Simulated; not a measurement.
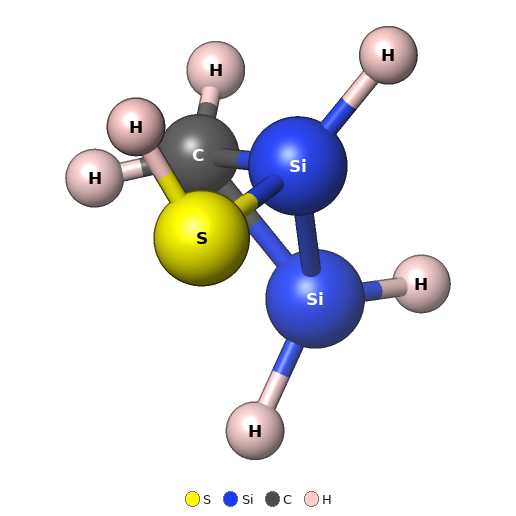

Rendered structure (ball-and-stick style). Every bond is drawn as one stick, whatever its order.

The computed structure is the end point of a PBE0-D4/def2-TZVP optimisation.

Describe the molecule.

Formula CH₆SSi₂. SMILES: `S[Si@@H]1C[SiH2]1`. Independent rings (smallest set): 1 of 3 members. Among its groups: Si–H bond. This geometry has C1 symmetry. Coordination, clear cases only: 1 S bent.

More results for the same structure follow; atom numbers are the same in all pictures, views and colours differ.

## Geometry

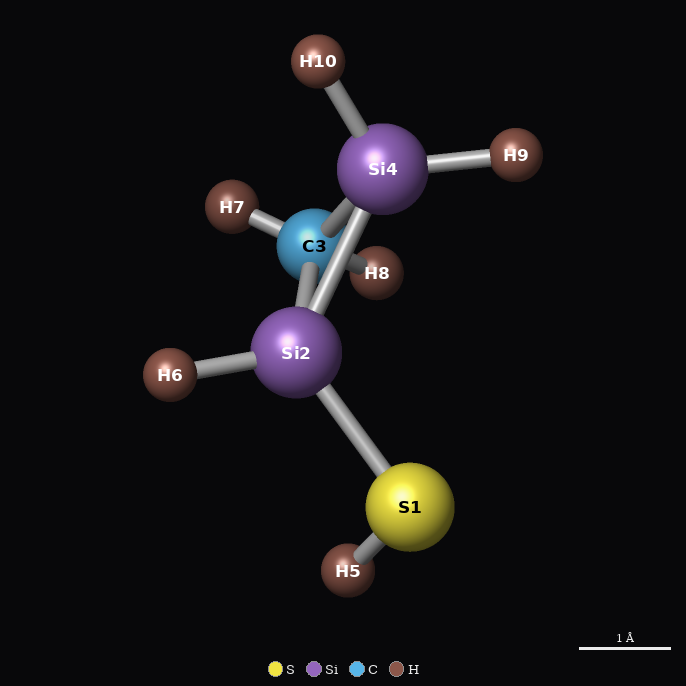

Numbered structure.

List the bonds and their lengths.

| bond | length (Å) | order |
| --- | --- | --- |
| S1–Si2 | 2.126 | single |
| S1–H5 | 1.346 | single |
| Si2–C3 | 1.892 | single |
| Si2–Si4 | 2.244 | single |
| Si2–H6 | 1.482 | single |
| C3–Si4 | 1.901 | single |
| C3–H7 | 1.089 | single |
| C3–H8 | 1.088 | single |
| Si4–H9 | 1.481 | single |
| Si4–H10 | 1.482 | single |

## Vibrations

Harmonic vibrations computed with RKS PBE0-D4/def2-TZVP at a stationary point of the same level.

> How many vibrational modes are there, and where do they lie?

24 modes: 102, 157, 213, 367, 429, 447, 498, 541, 611, 646, 666, 735, 787, 800, 874, 901, 917, 1354, 2231, 2237, 2260, 2688, 3113, 3192 cm⁻¹.

## Electronic properties

Level of theory: RKS r2SCAN0-D4/def2-TZVPP.

What does the calculation give?

- HOMO energy (Kohn–Sham orbital): −6.95 eV
- LUMO energy (Kohn–Sham orbital): −0.15 eV
- HOMO–LUMO gap: 6.79 eV
- dispersion correction: −7.2 kJ/mol

## Dipole moment

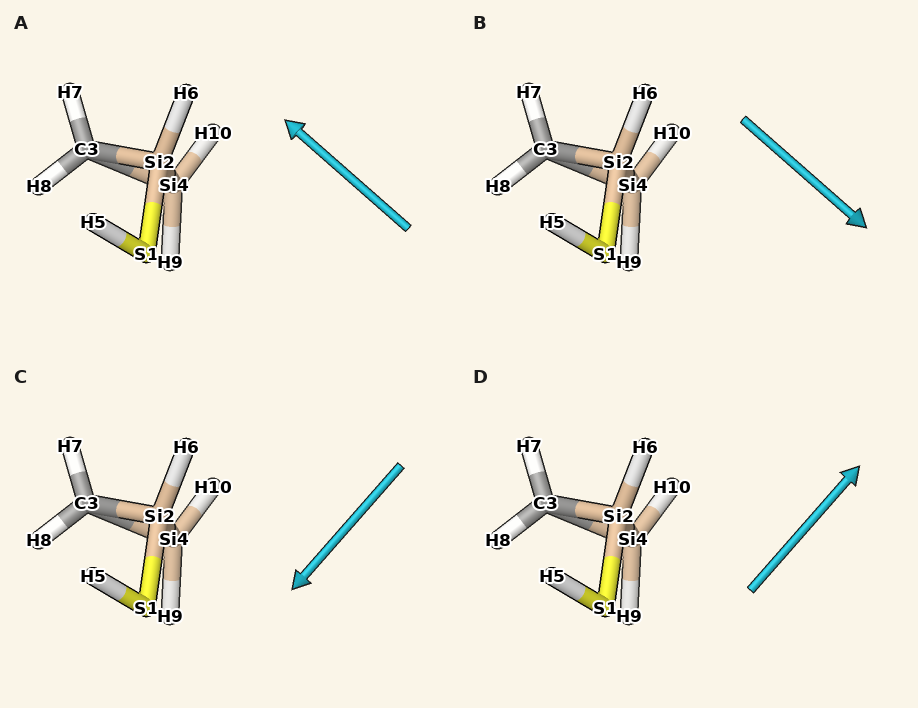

The same molecule four times, each with an arrow. Level of theory: RKS PBE-D4/def2-TZVPP.

> Which arrow points along the dipole moment, from the negative to the positive end?

A. The dipole moment is 1.32 D; it points from the side of S1, H9 to the side of H7 (the outermost atoms at the two ends).

Wall times with 10 atoms in the input: PBE-D4/def2-TZVPP single point, 3.7 s; r2SCAN0-D4/def2-TZVPP single point, 7 s; PBE0-D4/def2-TZVP relaxation, 40 s; PBE0-D4/def2-TZVP vibrational analysis, 2.7 min. They ran on 2 threads of AMD EPYC 7B13. Launch command: `dft run in.yaml --threads 2 --pin off --events-out ev --progress --plain --max-ram 4352MiB`. The times give a sense of scale, and aren't a controlled comparison. The hosts were shared, so the times are rough. The program was a development build.
